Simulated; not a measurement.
# PtS2: the cost of one run

Method: DFT PBE+D3(BJ), scalar-relativistic, plane waves, PAW.

6 further runs of the same task are left out: 2 that didn't finish, 4 set aside as unsound or not needed.

## (1) Starting point

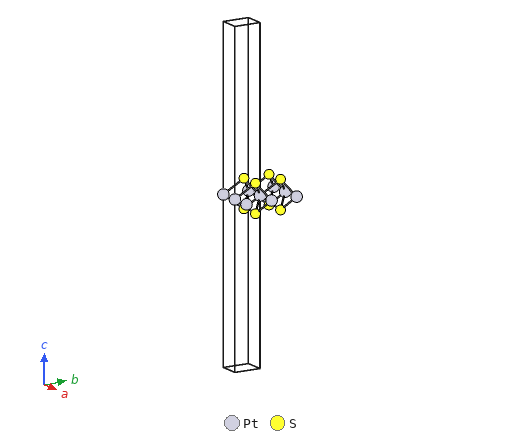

Start, viewed slightly off an axis; platinum light grey, sulfur yellow. 2×2×1 cells are drawn. Atoms on the faces are drawn again on the opposite ones.

Structure file:

```cif
data_structure
_symmetry_space_group_name_H-M 'P 1'
_symmetry_Int_Tables_number 1
_cell_length_a 3.4285
_cell_length_b 3.4285
_cell_length_c 32.0000
_cell_angle_alpha 90.000
_cell_angle_beta 90.000
_cell_angle_gamma 120.000
_cell_volume 325.75
loop_
_atom_site_label
_atom_site_type_symbol
_atom_site_fract_x
_atom_site_fract_y
_atom_site_fract_z
_atom_site_occupancy
Pt1 Pt 0.00000 0.00000 0.50000 1
S1 S 0.33333 0.66667 0.54429 1
S2 S 0.33333 0.66667 0.45571 1
```

This sheet was relaxed beforehand with the same method; its gap on the mesh is none (metal).

## (3) Setting up the map

Atoms count from 1 in the order of the input.

The upper layer of a bilayer is slid over the lower one; relaxed at each slide: the heights of all atoms; the origin of the map has S6 above S2.

- slide of the upper layer along the first cell vector, from S6 above S2: 6 values from 0.000 to 0.833, periodic
- slide of the upper layer along the second cell vector, from S6 above S2: 6 values from 0.000 to 0.833, periodic

Relaxed at each point: the heights of all atoms. Points are written as (first, second).

The two vectors of the plane (Å): (3.429, 0.000, 0.000); (-1.714, 2.969, 0.000).

(The set-up runs are not shown.)

## (4) The run at (0/6, 0/6) of the map's two axes

Input file input.yaml:

```yaml
crystal:
  lattice:
    - [3.4284631107, 0.0, 0.0]
    - [-1.7142315553, 2.9691361498, 0.0]
    - [0.0, 0.0, 23.1690080677]
  atoms:
    - { symbol: Pt, position: [0.0, 0.0, 0.2553951382] }
    - { symbol: S, position: [0.3333333333, 0.6666666667, 0.3165653019] }
    - { symbol: S, position: [0.3333333333, 0.6666666667, 0.1942249745] }
    - { symbol: Pt, position: [0.6666666667, 1.3333333333, 0.53056894] }
    - { symbol: S, position: [0.3333333333, 0.6666666667, 0.5917391037] }
    - { symbol: S, position: [0.3333333333, 0.6666666667, 0.4693987762] }
basis:
  ecutwfc: 420
kpoints:
  mp_grid: { grid: [12, 12, 1] }
hamiltonian:
  xc: pbe
  pseudopotentials: { kind: paw, paw: { folder: soft_1 } }
  dispersion: d3bj
scf:
  occupations: { method: gaussian, width: 0.1 }
output:
  forces: true
  eigenvalues: true
relax:
  adjacent_minimum: "off"
  f_tol: 0.003
  max_steps: 20
  constraints: [{ site: 2 }, { sites: [0, 1, 3, 4, 5], fix: xy }]
efield:
  axis: 3
  dipole_correction: true
  ramp_width: 0.04
```

Run with:

```bash
$ dft run input.yaml --threads 1 --pin off --max-ram 3072MiB --backend cpu --events-out ev --progress --plain --runs-dir out
```

**Question.** How long does this run take on 1 thread of Intel Xeon 6975P-C (Granite Rapids), shared host, and how much memory does it need?

About 51 s, with a peak of 0.53 GiB.
